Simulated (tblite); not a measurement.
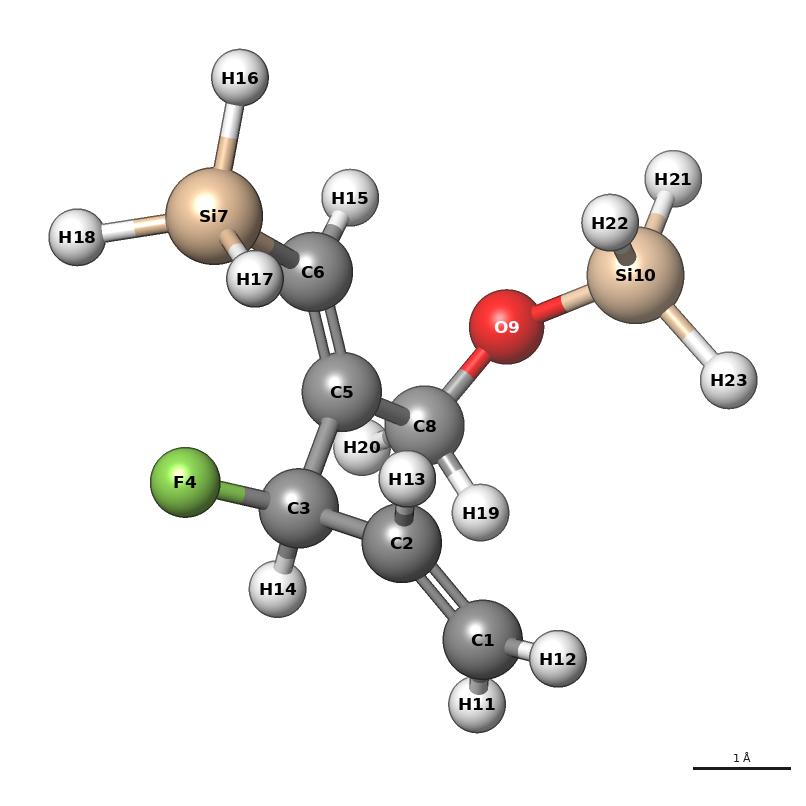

Numbered structure. The geometry was computed by an optimisation with GFN2-xTB. A GFN2-xTB frequency run at this geometry shows a minimum.

List the bonds and their lengths. Leave out bonds to hydrogen.

```csv
bond,length (Å),order
C1–C2,1.319,double
C2–C3,1.500,single
C3–F4,1.384,single
C3–C5,1.510,single
C5–C6,1.326,double
C5–C8,1.511,single
C6–Si7,1.884,single
C8–O9,1.390,single
O9–Si10,1.622,single
```

The GFN2-xTB harmonic vibrations run behind this (23 atoms in its input) needed 2.3 s of wall time on one thread of Arm Neoverse N1, with a peak memory of 0.18 GiB. The host was shared, so the time is rough.
